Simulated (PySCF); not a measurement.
# C5H5OP: a tour of settings

Aim: see how C5H5OP (`C=Pc1ccoc1`) answers to the choice of functional, basis, grid and SCF options, and what happens with inputs that are wrong on purpose.

Programs: PySCF 2.14.0, with density-fitted response routines of our own. Each step states its level of theory. These are calculated values for one molecule in the gas phase, unless marked as measured. Atoms count from 0, in the outputs and in this text.

### 1 The molecule as given

12 atoms, charge 0, multiplicity 1; geometry from: GFN2-xTB.

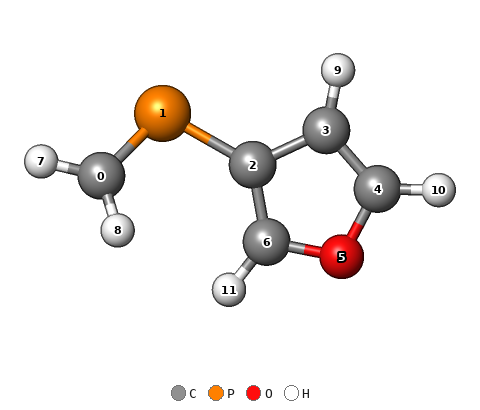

The starting geometry (carbon grey, phosphorus orange, oxygen red, hydrogen white), atoms numbered; sticks join atoms by distance.

### 2 NMR shieldings: PBE0/pcSseg-1

The job: settings as JSON, then the geometry in Å.

```
{"job": {"kind": "nmr", "xc": "PBE0", "basis": "pcSseg-1"}, "charge": 0, "multiplicity": 1}
C      2.598951     0.080224     0.477143
P      1.449197     0.855770     1.398885
C     -0.084081     0.227125     0.665226
C     -1.322392     0.932597     0.600316
C     -2.209209     0.084123     0.022008
O     -1.624826    -1.093691    -0.261912
C     -0.347306    -1.004573     0.128979
H      3.641858     0.247232     0.688199
H      2.375498    -0.582537    -0.341515
H     -1.500767     1.935003     0.932112
H     -3.245334     0.190371    -0.231597
H      0.269608    -1.872330     0.002537
```

Method: GIAO PBE0/pcSseg-1 NMR shielding, non-relativistic, gas phase.

On the command line:

```sh
> OMP_NUM_THREADS=1 python probes_run.py task.json out
```

One launch serves the whole session: the jobs run in the order shown.

Standard output:

```text
coarse grid: 11240 points
cycle   1  E = -609.4674478466  dE =  1.298e+00  |g| = 4.613e-01  |ddm| = 3.473e+00
cycle   2  E = -609.4259140999  dE =  4.153e-02  |g| = 6.167e-01  |ddm| = 8.266e-01
cycle   3  E = -609.5123652597  dE = -8.645e-02  |g| = 1.105e-01  |ddm| = 5.385e-01
cycle   4  E = -609.5152181440  dE = -2.853e-03  |g| = 5.868e-02  |ddm| = 1.680e-01
cycle   5  E = -609.5161408956  dE = -9.228e-04  |g| = 1.230e-02  |ddm| = 6.095e-02
cycle   6  E = -609.5161739714  dE = -3.308e-05  |g| = 4.782e-03  |ddm| = 1.515e-02
cycle   7  E = -609.5161781634  dE = -4.192e-06  |g| = 2.134e-03  |ddm| = 5.067e-03
final grid: 106040 points
cycle   8  E = -609.5690645740  dE = -2.650e-05  |g| = 8.464e-03  |ddm| = 2.922e-02
cycle   9  E = -609.5690456467  dE =  1.893e-05  |g| = 1.267e-02  |ddm| = 1.493e-02
cycle  10  E = -609.5690793244  dE = -3.368e-05  |g| = 1.686e-03  |ddm| = 9.881e-03
cycle  11  E = -609.5690801166  dE = -7.922e-07  |g| = 3.019e-04  |ddm| = 1.860e-03
cycle  12  E = -609.5690801332  dE = -1.660e-08  |g| = 1.541e-04  |ddm| = 3.215e-04
cycle  13  E = -609.5690801382  dE = -5.028e-09  |g| = 5.460e-05  |ddm| = 1.634e-04
cycle  14  E = -609.5690801390  dE = -7.585e-10  |g| = 1.864e-05  |ddm| = 7.519e-05
converged SCF energy = -609.5690801390

GIAO shielding tensors (ppm)
atom      isotropic    diamagn.    paramagn.     s11        s22        s33       span
  0 C       10.165     259.913    -249.749   -183.598     47.212    166.880    350.478
  1 P       38.914     966.591    -927.677   -410.332     83.067    444.008    854.339
  2 C       49.850     264.988    -215.138    -24.189     24.797    148.941    173.130
  3 C       65.734     252.746    -187.012    -26.249     67.027    156.425    182.675
  4 C       38.165     253.243    -215.078    -39.453     47.942    106.008    145.461
  5 O       25.383     397.246    -371.862   -119.924    -60.479    256.553    376.476
  6 C       41.412     254.598    -213.186    -24.346     43.585    104.996    129.342
  7 H       23.675      28.854      -5.179     17.525     24.985     28.515     10.990
  8 H       23.303      34.237     -10.935     15.535     23.481     30.892     15.357
  9 H       24.811      31.786      -6.974     23.020     24.903     26.511      3.491
 10 H       24.132      29.833      -5.701     21.287     25.364     25.746      4.459
 11 H       23.951      33.038      -9.087     20.452     24.824     26.577      6.125
```

Wall time 76 s (1 thread, shared host).

Shifts follow as δ = σ(reference) − σ, with reference shieldings (ppm) from runs at the same level and on the same kind of geometry: ¹H TMS 31.72, ¹³C TMS 186.9, ¹⁷O H2O 336.1, ³¹P H3PO4 318.4. The references are single molecules in the gas phase, so shifts against H2O, NH3, PH3, H3PO4 or CFCl3 are not on the usual liquid scales and can be off by tens of ppm.

```
atoms                                                      environment  σ (ppm)  δ (ppm)  δ scaled to CDCl3
   C0                carbon double-bonded to a heavier main-group atom     10.2    176.8              170.6
   C4                              aromatic CH next to the ring oxygen     38.2    148.8              143.3
   C6                              aromatic CH next to the ring oxygen     41.4    145.5              140.1
   C2                                      substituted aromatic carbon     49.9    137.1              131.9
   C3                                                      aromatic CH     65.7    121.2              116.4
   H8  hydrogen on a carbon double-bonded to a heavier main-group atom    23.30     8.41               8.04
   H7  hydrogen on a carbon double-bonded to a heavier main-group atom    23.68     8.04               7.69
  H11               hydrogen on an aromatic CH next to the ring oxygen    23.95     7.77               7.43
  H10               hydrogen on an aromatic CH next to the ring oxygen    24.13     7.58               7.26
   H9                                       hydrogen on an aromatic CH    24.81     6.91               6.62
   P1                                         phosphorus bonded to 2 C     38.9    279.5                  –
   O5                                             aromatic ring oxygen     25.4    310.7                  –
```

The scaled column applies a straight-line fit of computed shieldings to shifts measured in CDCl3 (root-mean-square error 0.16 ppm for H, 1.9 ppm for C).

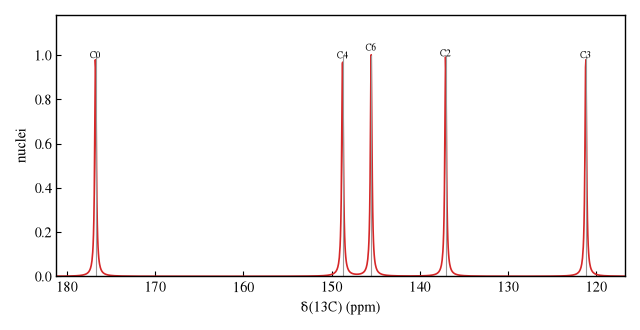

¹³C lines at the computed shifts, without couplings. Lines are broadened to a width of 0.22 ppm (Lorentzian).

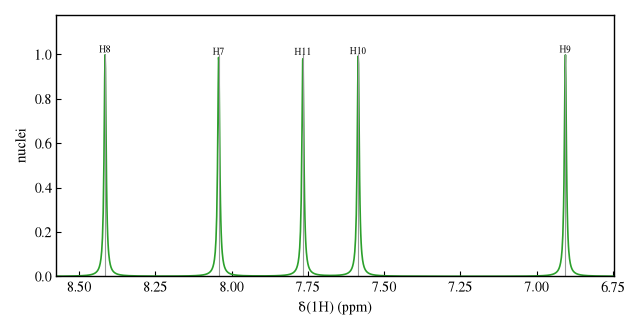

¹H lines at the computed shifts, without couplings. Lines are broadened to a width of 0.01 ppm (Lorentzian).

The run also stored atomic charges by several schemes (e):

```csv
atoms,Mulliken,IAO,Hirshfeld,ESP fit
C0,-0.48,-0.57,-0.16,-0.38
P1,0.44,0.42,0.11,-0.10
C2,-0.46,-0.27,-0.10,0.26
C3,-0.13,-0.22,-0.09,-0.41
C4,0.17,0.00,0.01,-0.03
O5,-0.35,-0.22,-0.06,-0.14
C6,0.21,0.01,0.01,-0.12
```

ESP fit charges:

```csv
atom,value (e)
C0,-0.38
P1,-0.10
C2,0.26
C3,-0.41
C4,-0.03
O5,-0.14
C6,-0.12
H7,0.20
H8,0.13
H9,0.23
H10,0.17
H11,0.18
```

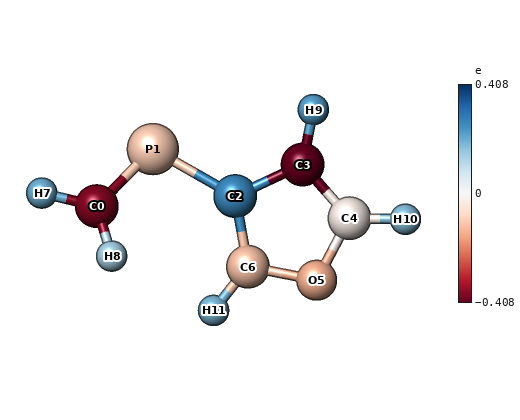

ESP fit charges, as colours on the atoms.

Mayer bond orders: C0–P1 1.84, P1–C2 0.93, C2–C3 1.24, C3–C4 1.61, C4–O5 1.07, O5–C6 1.10, C6–C2 1.55.

Ring of atoms C2, C3, C4, O5, C6: NICS(0) -11.6, NICS(1) -10.3, NICS(1)zz -26.3 ppm (means of both faces).

### 3 Excited states and response: PBE0/def2-SVPD

Settings changed since step 2:

```diff
@@ -1,2 +1,2 @@
-{"job": {"kind": "nmr", "xc": "PBE0", "basis": "pcSseg-1"}, "charge": 0, "multiplicity": 1}
+{"job": {"kind": "uv", "xc": "PBE0", "basis": "def2-SVPD", "nstates": 6, "ntriplets": 2}, "charge": 0, "multiplicity": 1}
 C      2.598951     0.080224     0.477143
```

With the program's defaults for keys left out, this is: TDDFT PBE0/def2-SVPD, vertical, gas phase, core orbitals frozen in the response.

Standard output:

```text
coarse grid: 11240 points
cycle   1  E = -609.1979038202  dE =  1.240e+00  |g| = 4.390e-01  |ddm| = 6.501e+00
cycle   2  E = -609.1557550565  dE =  4.215e-02  |g| = 5.978e-01  |ddm| = 1.646e+00
cycle   3  E = -609.2416450623  dE = -8.589e-02  |g| = 1.020e-01  |ddm| = 8.236e-01
cycle   4  E = -609.2440384264  dE = -2.393e-03  |g| = 5.728e-02  |ddm| = 2.387e-01
cycle   5  E = -609.2449512844  dE = -9.129e-04  |g| = 1.210e-02  |ddm| = 1.042e-01
cycle   6  E = -609.2449847137  dE = -3.343e-05  |g| = 4.760e-03  |ddm| = 3.218e-02
cycle   7  E = -609.2449891770  dE = -4.463e-06  |g| = 1.966e-03  |ddm| = 8.974e-03
final grid: 106040 points
cycle   8  E = -609.3273893299  dE = -2.637e-05  |g| = 7.963e-03  |ddm| = 1.121e-01
cycle   9  E = -609.3273705780  dE =  1.875e-05  |g| = 1.199e-02  |ddm| = 2.444e-02
cycle  10  E = -609.3274034996  dE = -3.292e-05  |g| = 1.626e-03  |ddm| = 1.445e-02
cycle  11  E = -609.3274042900  dE = -7.903e-07  |g| = 2.839e-04  |ddm| = 2.789e-03
cycle  12  E = -609.3274043055  dE = -1.550e-08  |g| = 1.421e-04  |ddm| = 6.530e-04
cycle  13  E = -609.3274043097  dE = -4.175e-09  |g| = 5.213e-05  |ddm| = 2.481e-04
cycle  14  E = -609.3274043104  dE = -7.201e-10  |g| = 1.759e-05  |ddm| = 1.447e-04
converged SCF energy = -609.3274043104

Static polarisability (au): isotropic 84.353, principal 56.790 82.208 114.061

Singlet excitations
state   eV       nm        f      main configurations
  1   4.1393    299.5   0.04551   H->L 0.92
  2   4.7022    263.7   0.00876   H-2->L 0.77, H-1->L 0.21
  3   5.1862    239.1   0.11746   H-1->L 0.68, H-2->L 0.16
  4   5.9160    209.6   0.04839   H->L+1 0.70, H-3->L 0.21
  5   6.2277    199.1   0.08846   H-3->L 0.61, H->L+1 0.19
  6   6.4849    191.2   0.03434   H->L+2 0.75, H->L+3 0.10

Triplet excitations (Tamm-Dancoff, eV): 2.6074 3.6083
```

It took 98 s on 1 thread, shared host.

The orbitals next to the gap, with their largest atomic shares:

| orbital | eV | atoms |
| --- | --- | --- |
| HOMO−3 | -8.94 | C2 28 %, O5 16 %, P1 16 % |
| HOMO−2 | -7.87 | P1 61 %, C0 17 %, C2 12 % |
| HOMO−1 | -7.56 | C3 21 %, C0 20 %, P1 18 % |
| HOMO | -6.72 | C6 24 %, C4 17 %, C0 15 % |
| LUMO | -1.77 | P1 39 %, C0 32 %, C2 9 % |
| LUMO+1 | -0.02 | C4 21 %, O5 17 %, C6 16 % |
| LUMO+2 | 0.89 | C0 24 %, H8 12 %, C6 11 % |

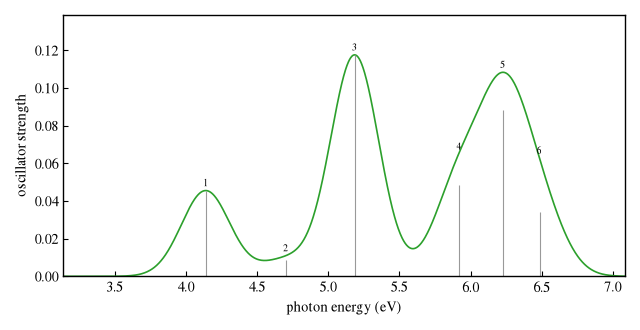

Absorption spectrum from the 6 singlet states computed; above the last one it falls off for lack of states. Lines are broadened to a width of 0.40 eV (Gaussian).

Ground-state properties from the same run:

```csv
property,computed
dipole moment (D),0.83
polarisability (Å³),12.50
HOMO–LUMO gap (eV),4.95
−ε(HOMO) (eV),6.72
```

### 4 Shielding tensors: PBE/6-31++G**

The job: settings as JSON, then the geometry in Å.

```
{"job": {"kind": "nmr", "xc": "PBE", "basis": "6-31++G**", "pop": false, "scf": {"max_cycle": 50}}, "charge": 0, "multiplicity": 1}
C      1.374845     0.042438     0.252409
P      0.766625     0.452702     0.740010
C     -0.044479     0.120149     0.351905
C     -0.699545     0.493344     0.317567
C     -1.168672     0.044501     0.011642
O     -0.859533    -0.578563    -0.138551
C     -0.183725    -0.531419     0.068230
H      1.926543     0.130786     0.364057
H      1.256638    -0.308162    -0.180661
H     -0.793906     1.023617     0.493087
H     -1.716782     0.100706    -0.122515
H      0.142623    -0.990463     0.001342
```

Level: GIAO PBE/6-31++G** NMR shielding, non-relativistic, gas phase.

Standard output:

```text
final grid: 106040 points
cycle   1  E = -590.8628711636  dE =  2.757e+01  |g| = 3.999e+00  |ddm| = 4.786e+02
cycle   2  E = -548.9009048046  dE =  4.196e+01  |g| = 1.141e+01  |ddm| = 1.519e+04
cycle   3  E = -593.3499913831  dE = -4.445e+01  |g| = 8.784e-01  |ddm| = 1.532e+04
cycle   4  E = -593.2999852236  dE =  5.001e-02  |g| = 1.121e+00  |ddm| = 1.364e+02
cycle   5  E = -593.5738227419  dE = -2.738e-01  |g| = 1.990e-01  |ddm| = 7.663e+01
cycle   6  E = -593.5796175702  dE = -5.795e-03  |g| = 6.768e-02  |ddm| = 1.065e+01
cycle   7  E = -593.5801966466  dE = -5.791e-04  |g| = 2.559e-02  |ddm| = 3.015e+00
cycle   8  E = -593.5802889889  dE = -9.234e-05  |g| = 9.297e-03  |ddm| = 9.879e-01
cycle   9  E = -593.5803063435  dE = -1.735e-05  |g| = 2.396e-03  |ddm| = 4.750e-01
cycle  10  E = -593.5803075138  dE = -1.170e-06  |g| = 4.791e-04  |ddm| = 1.722e-01
cycle  11  E = -593.5803075506  dE = -3.678e-08  |g| = 1.249e-04  |ddm| = 1.783e-02
cycle  12  E = -593.5803075540  dE = -3.427e-09  |g| = 3.636e-05  |ddm| = 9.536e-03
cycle  13  E = -593.5803075543  dE = -3.072e-10  |g| = 7.294e-06  |ddm| = 3.073e-03
converged SCF energy = -593.5803075543

GIAO shielding tensors (ppm)
atom      isotropic    diamagn.    paramagn.     s11        s22        s33       span
  0 C       87.988     284.370    -196.382   -150.630    179.692    234.901    385.531
  1 P     -566.418     932.385   -1498.803  -1358.701   -609.110    268.558   1627.259
  2 C       34.479      34.081       0.398    -29.340     -5.341    138.117    167.457
  3 C      116.465     142.033     -25.568    -15.175     99.774    264.796    279.971
  4 C       96.788     245.964    -149.177     -7.143    120.776    176.729    183.872
  5 O       93.665     241.358    -147.693    -43.651     -1.763    326.408    370.058
  6 C       75.772     297.653    -221.881     28.001     51.513    147.802    119.800
  7 H       36.183      65.791     -29.608      1.521     45.493     61.534     60.014
  8 H       31.222      51.790     -20.568     -5.876     45.248     54.296     60.172
  9 H       44.374      43.539       0.835     21.104     54.368     57.649     36.545
 10 H       42.020      89.456     -47.436     29.823     46.855     49.382     19.560
 11 H       42.471     102.333     -59.862     25.884     49.909     51.621     25.737
```

Wall time 2.5 min (1 thread, shared host).

A normal end doesn't make this result sound: all coordinates were scaled by 0.529, as when Å and bohr are mixed up. Its HOMO lies at -2.53 eV, against -6.72 eV in step 2 (PBE0/pcSseg-1), a different level, so the two don't compare directly.

### 5 J couplings: TPSS/cc-pVDZ

The job: settings as JSON, then the geometry in Å.

```
{"job": {"kind": "j", "xc": "TPSS", "basis": "cc-pVDZ", "scf": {"guess": "1e", "max_cycle": 84}}, "charge": 0, "multiplicity": 3}
C      2.598951     0.080224     0.477143
P      1.449197     0.855770     1.398885
C     -0.084081     0.227125     0.665226
C     -1.322392     0.932597     0.600316
C     -2.209209     0.084123     0.022008
O     -1.624826    -1.093691    -0.261912
C     -0.347306    -1.004573     0.128979
H      3.641858     0.247232     0.688199
H      2.375498    -0.582537    -0.341515
H     -1.500767     1.935003     0.932112
H     -3.245334     0.190371    -0.231597
H      0.269608    -1.872330     0.002537
```

With the program's defaults for keys left out, this is: TPSS/cc-pVDZ.

Standard output:

```text
NotImplementedError: this response code serves closed shells only; the SCF ended at -610.04592995 Eh with <S^2> = 2.0110
```

Run time: 3.4 min. Hardware: 1 thread, shared host.

**What went wrong.** The input makes an open shell, and this response code serves closed shells alone. The remedy is to restore the closed-shell charge and spin, or use an unrestricted response code.

### 6 Shielding tensors: LC-wPBE/cc-pVDZ

Settings changed since step 5:

```diff
@@ -1,2 +1,2 @@
-{"job": {"kind": "j", "xc": "TPSS", "basis": "cc-pVDZ", "scf": {"guess": "1e", "max_cycle": 84}}, "charge": 0, "multiplicity": 3}
+{"job": {"kind": "nmr", "xc": "LC-wPBE", "basis": "cc-pVDZ", "pop": true}, "charge": 0, "multiplicity": 1}
 C      2.598951     0.080224     0.477143
```

With the program's defaults for keys left out, this is: GIAO LC-wPBE/cc-pVDZ NMR shielding, non-relativistic, gas phase.

Standard output:

```text
coarse grid: 11240 points
cycle   1  E = -609.7009114424  dE =  1.690e+00  |g| = 4.377e-01  |ddm| = 6.693e+00
cycle   2  E = -609.7269632744  dE = -2.605e-02  |g| = 3.783e-01  |ddm| = 1.166e+00
cycle   3  E = -609.7514154257  dE = -2.445e-02  |g| = 6.765e-02  |ddm| = 4.907e-01
cycle   4  E = -609.7524104664  dE = -9.950e-04  |g| = 3.064e-02  |ddm| = 1.521e-01
cycle   5  E = -609.7526489738  dE = -2.385e-04  |g| = 9.156e-03  |ddm| = 5.914e-02
cycle   6  E = -609.7526785237  dE = -2.955e-05  |g| = 2.043e-03  |ddm| = 2.042e-02
cycle   7  E = -609.7526813888  dE = -2.865e-06  |g| = 1.236e-03  |ddm| = 6.268e-03
final grid: 106040 points
cycle   8  E = -609.7674711834  dE = -4.101e-05  |g| = 5.939e-03  |ddm| = 6.021e-02
cycle   9  E = -609.7674735035  dE = -2.320e-06  |g| = 5.721e-03  |ddm| = 1.769e-02
cycle  10  E = -609.7674811796  dE = -7.676e-06  |g| = 5.656e-04  |ddm| = 9.231e-03
cycle  11  E = -609.7674812962  dE = -1.166e-07  |g| = 3.065e-04  |ddm| = 1.471e-03
cycle  12  E = -609.7674813316  dE = -3.538e-08  |g| = 9.579e-05  |ddm| = 7.098e-04
cycle  13  E = -609.7674813356  dE = -3.993e-09  |g| = 4.535e-05  |ddm| = 2.603e-04
cycle  14  E = -609.7674813368  dE = -1.266e-09  |g| = 1.382e-05  |ddm| = 1.412e-04
cycle  15  E = -609.7674813370  dE = -1.169e-10  |g| = 5.241e-06  |ddm| = 4.839e-05
converged SCF energy = -609.7674813370

GIAO shielding tensors (ppm)
atom      isotropic    diamagn.    paramagn.     s11        s22        s33       span
  0 C       28.622     253.797    -225.175   -170.586     69.578    186.873    357.459
  1 P       97.046     970.926    -873.880   -388.947    161.473    518.613    907.560
  2 C       70.113     256.417    -186.304     -3.026     48.675    164.691    167.717
  3 C       84.557     254.239    -169.682     -6.255     85.841    174.087    180.342
  4 C       58.205     257.069    -198.864    -20.880     68.742    126.753    147.633
  5 O       63.261     394.120    -330.858    -72.220    -15.592    277.595    349.815
  6 C       59.874     259.605    -199.731    -10.523     64.850    125.295    135.818
  7 H       23.383      28.857      -5.474     16.298     25.100     28.751     12.453
  8 H       23.162      34.106     -10.945     14.498     23.829     31.158     16.661
  9 H       24.971      31.814      -6.844     23.087     24.771     27.054      3.967
 10 H       24.278      30.527      -6.249     21.429     25.272     26.133      4.704
 11 H       24.047      34.344     -10.297     20.612     24.628     26.902      6.290
```

Run time: 1.9 min. Hardware: 1 thread, shared host.

This run: δ C0 174.5, C4 144.9, C6 143.3, C2 133.0, H8 8.65, H7 8.43 ppm.

### 7 Comparing the runs: NMR shifts

Shifts (ppm) of some atoms, chosen among heavy atoms and hydrogens apart, with basis size and wall time:

```csv
run,C4,C2,C3,H8,H7,P1,O5,functions,time
PBE0/pcSseg-1,148.8,137.1,121.2,8.41,8.04,279.5,310.7,151,76 s
LC-wPBE/cc-pVDZ,144.9,133.0,118.6,8.65,8.43,554.9,285.7,127,1.9 min
```

### 8 Summary of results

| quantity | value |
| --- | --- |
| ¹³C shifts against TMS (PBE0/pcSseg-1) | 176.8, 148.8, 145.5, 137.1, 121.2 ppm |
| ¹H shifts against TMS (PBE0/pcSseg-1) | 8.41, 8.04, 7.77, 7.58, 6.91 ppm |
| ³¹P shifts against H3PO4 (PBE0/pcSseg-1) | 279.5 ppm |
| ¹⁷O shifts against H2O (PBE0/pcSseg-1) | 310.7 ppm |
| lowest singlet (PBE0/def2-SVPD) | 4.14 eV (300 nm), f = 0.046 |
| brightest single state of those computed | state 3, 5.19 eV, f = 0.117 |
| lowest triplet | 2.61 eV |
| range of the shift of P1 | 279.5 to 554.9 ppm |
| property runs in this session | 5, of which 1 failed and 1 gave unsound results |

Single values in the summary come from the first run of each kind that ended normally (PBE0/pcSseg-1; PBE0/def2-SVPD), which need not be the best level. At PBE0/pcSseg-1: The largest span, 854 ppm, is at P1, where the paramagnetic term is -928 ppm. NICS(1)zz of -26 ppm above the planar ring from C2 marks a diatropic (aromatic) ring current. The lowest singlet, at 4.14 eV, is HOMO→LUMO 0.92 and is weak; of the 6 states computed, the strongest absorption comes from state 3 at 5.19 eV. The lowest triplet lies 1.53 eV below the lowest singlet (triplets in Tamm-Dancoff, singlets in full TDDFT). In ppm, P1 moves most: its shift spreads over 275.4 ppm, from 279.5 (PBE0/pcSseg-1) to 554.9 (LC-wPBE/cc-pVDZ). Most of that comes from the computed reference, not from the atom's own shielding.
